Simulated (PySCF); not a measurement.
**Run report: CH₁₀BSi₃, geometry relaxation**

CH₁₀BSi₃, multiplicity 2, computed with PBE0-D3(BJ)/def2-SVP geometry optimisation, gas phase (PySCF 2.14.0).

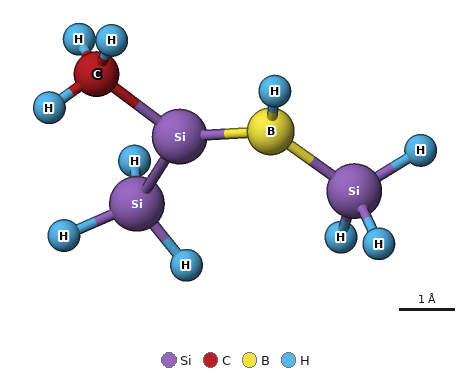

Fig. 1: The input geometry (ball-and-stick view, seen at a tilt).

The input:
```
{"job": {"xc": "PBE0", "basis": "def2-SVP", "d3": "d3bj", "grid": 2, "kind": "geom", "shake": 0.01}, "charge": 0, "multiplicity": 2}
Si    -0.383820     0.425786    -0.074592
Si    -1.776367    -1.304831     0.581743
C     -1.590892     1.949446    -0.382102
B      1.504618     0.609099    -0.348114
Si     2.715871    -0.888721    -0.085082
H     -0.963944    -2.359756     1.179647
H     -2.771382    -0.933425     1.589675
H     -2.500223    -1.900025    -0.536971
H     -2.108120     2.236300     0.551288
H     -1.014380     2.821688    -0.691444
H     -2.325529     1.734864    -1.127564
H      1.915596     1.651542    -0.677348
H      2.038130    -2.146688     0.288168
H      3.528124    -1.235026    -1.241590
H      3.721393    -0.685625     0.988957
```

The first line tells a small driver script what to run in PySCF; the rest is the geometry in Å.

Run on 1 CPU thread, shared host.

Run as:
```bash
OMP_NUM_THREADS=1 python <driver script> task.json out
```

The program's output:
```
step   0  E = -936.60641810  max force = 0.030319
step   1  E = -936.61731747  max force = 0.006039
step   2  E = -936.61769583  max force = 0.001438
step   3  E = -936.61774986  max force = 0.000361
step   4  E = -936.61776898  max force = 0.000381
step   5  E = -936.61777497  max force = 0.000262
optimisation converged
```

Trajectory as extended XYZ (Å, eV, eV/Å), 6 frames, from step=0 to step=5:
```
15
Properties=species:S:1:pos:R:3:forces:R:3 step=0 energy=-25486.35879
Si   -0.3838    0.4258   -0.0746   -1.2389   1.5590  -0.3062
Si   -1.7764   -1.3048    0.5817    0.5420  -0.2235   0.1437
C    -1.5909    1.9494   -0.3821    1.4674  -0.4996   1.2026
B     1.5046    0.6091   -0.3481   -0.6217  -0.5003   0.2260
Si    2.7159   -0.8887   -0.0851    0.2865  -0.6078   0.5994
H    -0.9639   -2.3598    1.1797    0.3957  -0.5566   0.2656
H    -2.7714   -0.9334    1.5897   -0.3659   0.4503   0.3646
H    -2.5002   -1.9000   -0.5370   -0.3276  -0.1490  -0.6711
H    -2.1081    2.2363    0.5513   -0.0167  -0.2045  -0.0422
H    -1.0144    2.8217   -0.6914    0.2284   0.2349  -0.2078
H    -2.3255    1.7349   -1.1276   -0.8366  -0.3264  -0.8181
H     1.9156    1.6515   -0.6774    0.2510   1.0035  -0.3083
H     2.0381   -2.1467    0.2882   -0.3254  -0.3662   0.1110
H     3.5281   -1.2350   -1.2416    0.4111  -0.0648  -0.8583
H     3.7214   -0.6856    0.9890    0.1507   0.2510   0.2992
15
Properties=species:S:1:pos:R:3:forces:R:3 step=1 energy=-25486.65538
Si   -0.4617    0.5157   -0.0853   -0.1080   0.3105  -0.0787
Si   -1.6636   -1.3672    0.5902    0.0197   0.0171   0.0302
C    -1.5871    2.0092   -0.3903    0.1365  -0.0935   0.1141
B     1.4429    0.6064   -0.3346   -0.1007   0.0499  -0.0002
Si    2.6477   -0.9498   -0.0546    0.1222  -0.1848   0.1489
H    -0.7942   -2.4185    1.1776    0.1277  -0.0551   0.0361
H    -2.6613   -0.9470    1.6168   -0.1121   0.0176   0.0274
H    -2.3819   -1.9507   -0.5784   -0.1106  -0.0231  -0.0792
H    -2.1148    2.2923    0.5353   -0.0570  -0.0643  -0.0076
H    -0.9969    2.8791   -0.7144    0.0479  -0.0475  -0.0467
H    -2.3455    1.7917   -1.1583   -0.0390  -0.0219   0.0028
H     1.8888    1.6746   -0.6753    0.0645   0.0893  -0.0346
H     1.9258   -2.2077    0.3184   -0.0434  -0.0383   0.0064
H     3.4510   -1.2629   -1.2740    0.0544   0.0004  -0.1391
H     3.6401   -0.6905    1.0415   -0.0021   0.0438   0.0201
15
Properties=species:S:1:pos:R:3:forces:R:3 step=2 energy=-25486.66567
Si   -0.4568    0.5275   -0.0868    0.0212   0.0192  -0.0108
Si   -1.6771   -1.3509    0.5876    0.0388  -0.0434   0.0219
C    -1.5919    1.9960   -0.3833    0.0346   0.0618   0.0255
B     1.4533    0.6097   -0.3354   -0.0559  -0.0016   0.0062
Si    2.6651   -0.9575   -0.0519    0.0415  -0.0739   0.0351
H    -0.7967   -2.4043    1.1729    0.0128   0.0080  -0.0070
H    -2.6842   -0.9287    1.6123   -0.0191  -0.0054  -0.0182
H    -2.4092   -1.9284   -0.5842   -0.0258   0.0093   0.0080
H    -2.1258    2.2660    0.5428   -0.0181  -0.0179  -0.0129
H    -1.0079    2.8676   -0.7143   -0.0156   0.0001  -0.0174
H    -2.3511    1.7658   -1.1479   -0.0114  -0.0068  -0.0001
H     1.9075    1.6783   -0.6791    0.0254   0.0057  -0.0062
H     1.9408   -2.2174    0.3220   -0.0020   0.0120  -0.0068
H     3.4668   -1.2634   -1.2837   -0.0123   0.0153  -0.0119
H     3.6564   -0.6857    1.0438   -0.0141   0.0176  -0.0055
15
Properties=species:S:1:pos:R:3:forces:R:3 step=3 energy=-25486.66714
Si   -0.4577    0.5359   -0.0877    0.0089   0.0152  -0.0067
Si   -1.6636   -1.3550    0.5867    0.0104  -0.0140   0.0048
C    -1.5929    2.0053   -0.3840   -0.0006   0.0155   0.0069
B     1.4521    0.6128   -0.3361   -0.0129  -0.0178   0.0065
Si    2.6553   -0.9644   -0.0463    0.0131  -0.0060  -0.0048
H    -0.7682   -2.4018    1.1628   -0.0061   0.0173  -0.0110
H    -2.6745   -0.9454    1.6136    0.0015  -0.0090  -0.0095
H    -2.4026   -1.9320   -0.5823   -0.0009   0.0063   0.0134
H    -2.1309    2.2715    0.5406   -0.0043  -0.0007  -0.0030
H    -1.0128    2.8781   -0.7184   -0.0094  -0.0017  -0.0008
H    -2.3523    1.7708   -1.1475   -0.0014  -0.0046  -0.0023
H     1.9157    1.6778   -0.6824    0.0129  -0.0186   0.0030
H     1.9229   -2.2189    0.3288    0.0061   0.0093  -0.0043
H     3.4529   -1.2715   -1.2816   -0.0126   0.0061   0.0102
H     3.6457   -0.6887    1.0485   -0.0046   0.0026  -0.0025
15
Properties=species:S:1:pos:R:3:forces:R:3 step=4 energy=-25486.66767
Si   -0.4593    0.5410   -0.0876   -0.0024   0.0051  -0.0005
Si   -1.6616   -1.3534    0.5854   -0.0034   0.0103  -0.0060
C    -1.5962    2.0102   -0.3840   -0.0064  -0.0122  -0.0053
B     1.4512    0.6072   -0.3340   -0.0018  -0.0092   0.0037
Si    2.6570   -0.9689   -0.0432   -0.0181   0.0196  -0.0103
H    -0.7587   -2.3968    1.1533   -0.0018   0.0013  -0.0027
H    -2.6728   -0.9525    1.6150    0.0060  -0.0045   0.0035
H    -2.4060   -1.9280   -0.5808    0.0053  -0.0005   0.0022
H    -2.1376    2.2741    0.5393    0.0057   0.0040   0.0026
H    -1.0202    2.8847   -0.7202   -0.0027   0.0045   0.0045
H    -2.3549    1.7715   -1.1473    0.0061  -0.0034  -0.0021
H     1.9224    1.6682   -0.6821    0.0086  -0.0093   0.0019
H     1.9278   -2.2239    0.3332    0.0057  -0.0043   0.0017
H     3.4504   -1.2722   -1.2813   -0.0024   0.0006   0.0063
H     3.6475   -0.6867    1.0492    0.0018  -0.0018   0.0004
15
Properties=species:S:1:pos:R:3:forces:R:3 step=5 energy=-25486.66783
Si   -0.4595    0.5449   -0.0880   -0.0023   0.0029   0.0011
Si   -1.6573   -1.3522    0.5837   -0.0058   0.0091  -0.0036
C    -1.5979    2.0125   -0.3844   -0.0088  -0.0100  -0.0071
B     1.4507    0.6071   -0.3336   -0.0014  -0.0028   0.0021
Si    2.6524   -0.9707   -0.0409   -0.0119   0.0135  -0.0044
H    -0.7488   -2.3938    1.1451    0.0001  -0.0042   0.0003
H    -2.6661   -0.9587    1.6181    0.0041  -0.0011   0.0056
H    -2.4038   -1.9262   -0.5810    0.0029  -0.0015  -0.0028
H    -2.1405    2.2750    0.5385    0.0036   0.0029   0.0021
H    -1.0246    2.8887   -0.7205    0.0006   0.0032   0.0034
H    -2.3552    1.7710   -1.1483    0.0036   0.0002  -0.0007
H     1.9279    1.6649   -0.6827    0.0050  -0.0035   0.0012
H     1.9236   -2.2253    0.3372    0.0037  -0.0037   0.0018
H     3.4444   -1.2750   -1.2791    0.0034  -0.0025  -0.0004
H     3.6438   -0.6876    1.0504    0.0032  -0.0025   0.0015
```

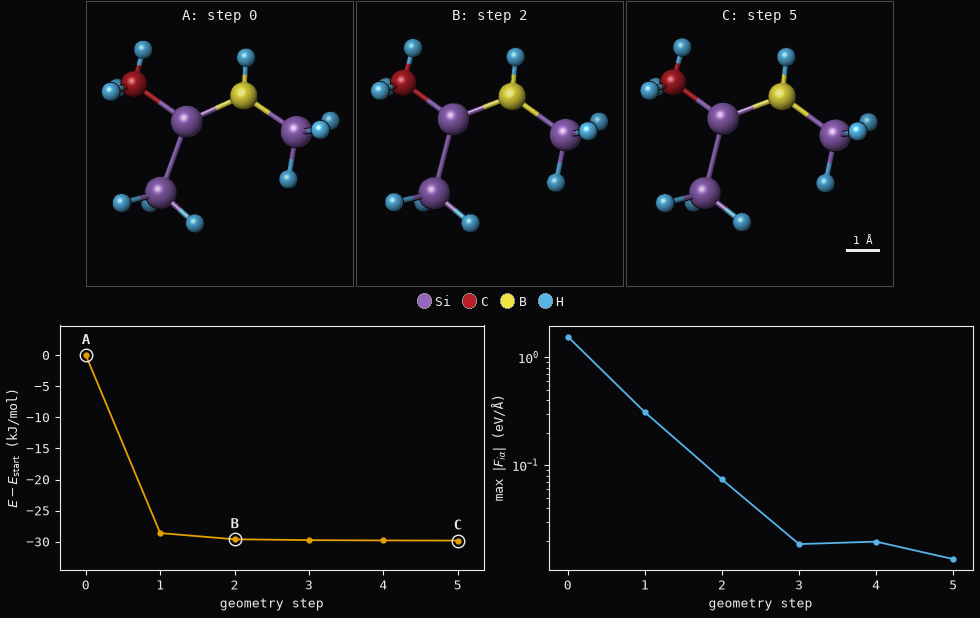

Fig. 2: Frames of the relaxation (ball-and-stick view, seen on its broad side) above the curves, on which the letters mark them (steps are counted from 0).

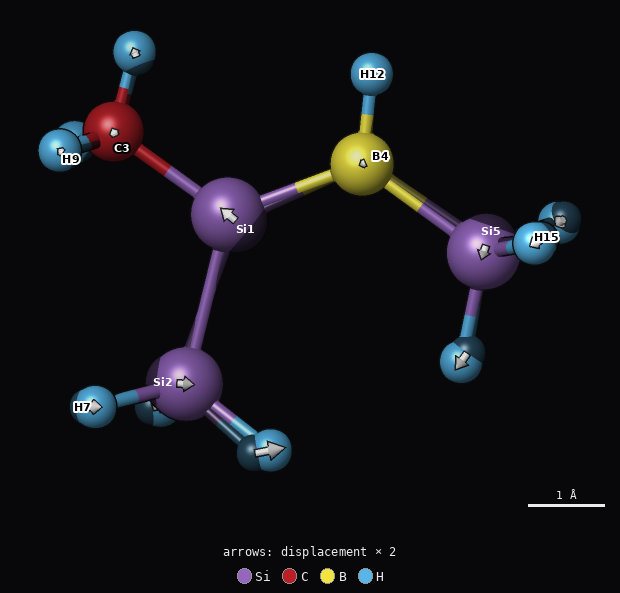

Fig. 3: Start (faint) and end (solid) with the displacements as white arrows, magnified 2 times (ball-and-stick view, seen on its broad side). The two geometries are laid on each other by the best rigid fit. The atom that moves furthest after the best rigid fit is H6 (0.22 Å). Largest moves by element: H 0.22 Å, Si 0.14 Å, C 0.06 Å, B 0.06 Å. Among the contacts that change: Si1–C3 1.968 → 1.881 Å, B4–Si5 1.944 → 2.005 Å, B4–H12 1.168 → 1.212 Å, C3–H11 1.068 → 1.102 Å. Among the angles that change: Si2–Si1–B4 134.8° → 124.7°, Si2–Si1–C3 104.7° → 111.6°, Si1–Si2–H7 114.5° → 109.3°. After 5 geometry steps the energy has fallen by 29.8 kJ/mol. The largest force component goes from 1.6 to 0.013 eV/Å. (Atoms are counted from 1 in the order of the input.)

Key numbers:

| quantity | value |
| --- | --- |
| outcome | converged |
| total energy | −936.617775 hartree |
| ⟨S²⟩ | 0.754 |
| dipole moment | 2.74 D |
| point group | C1 |
| wall time | 1.7 min |
| peak memory | 0.68 GiB |

Hardware used: one thread of Intel Xeon Platinum 8259CL. The machine was shared with other jobs.
